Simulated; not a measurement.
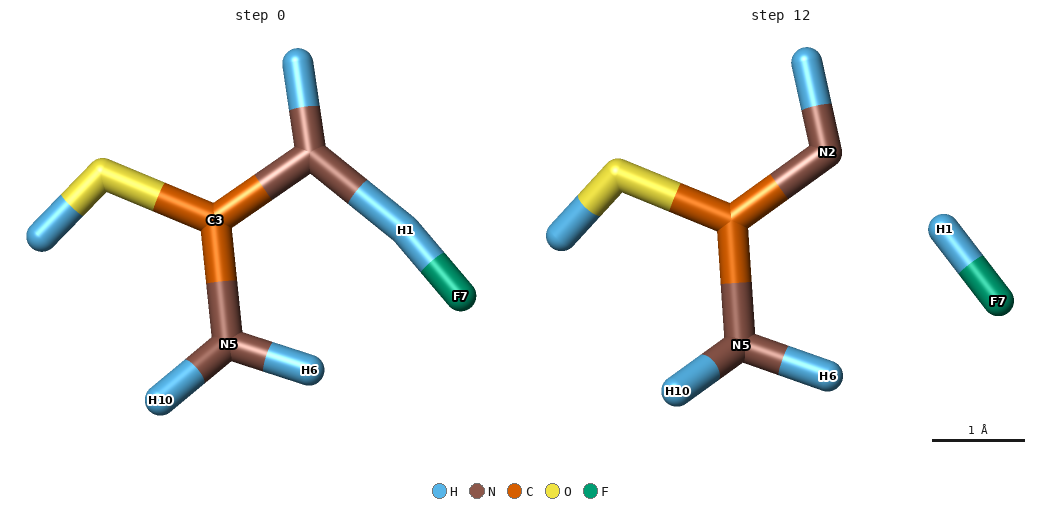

The structure of CH5FN2O (started from a transition state, displaced along its imaginary mode) before (left) and after (right) a relaxation, at one scale.

A stick model, seen face on.

Computed with RKS PBE0-D4/def2-TZVP.

The input:
```yaml
crystal:
  periodic: [false, false, false]
  atoms:
    - {symbol: H, position_ang: [0.454948, -1.427301, 0.743285]}
    - {symbol: N, position_ang: [0.016222, -1.116987, -0.468939]}
    - {symbol: C, position_ang: [-0.173861, 0.140045, -0.470199]}
    - {symbol: O, position_ang: [-0.571467, 0.807005, -1.555231]}
    - {symbol: N, position_ang: [0.005365, 0.826471, 0.684313]}
    - {symbol: H, position_ang: [0.360008, 0.309787, 1.385276]}
    - {symbol: F, position_ang: [0.759475, -1.475325, 1.643267]}
    - {symbol: H, position_ang: [-0.221435, -1.599512, -1.323663]}
    - {symbol: H, position_ang: [-0.793371, 1.720961, -1.354148]}
    - {symbol: H, position_ang: [0.164017, 1.814855, 0.716136]}
basis:
  gaussian: {orbitals: def2-TZVP}
hamiltonian: {xc: pbe0, dispersion: d4}
relax: {f_tol: 0.005, max_steps: 200}
```

Question: Describe what moved and what it gained.

Answer: Over 11 accepted moves (12 points after the start) the energy falls by 45.9 kJ/mol. The largest force component goes from 3.6 to 0.0022 eV/Å. The line search rejected the trial step at point 11 of the run, counted from 0. The atom that moves furthest after the best rigid fit is H1 (0.21 Å). Largest moves by element: H 0.21 Å, F 0.20 Å, N 0.11 Å, O 0.07 Å, C 0.04 Å. Some distances before and after: H1–N2 1.326 → 1.542 Å, N5–H6 0.940 → 1.015 Å, H1–F7 0.951 → 0.986 Å, C3–O4 1.334 → 1.345 Å. Among the angles between lasting bonds that change: C3–N5–H10 123.2° → 116.8°, N2–C3–N5 118.7° → 122.0°, C3–N2–H8 115.9° → 113.1°.

Time and hardware: the PBE0-D4/def2-TZVP run behind this (10 atoms in its input) took 25 s of wall time on 4 threads (processor not recorded). The program was a development build.
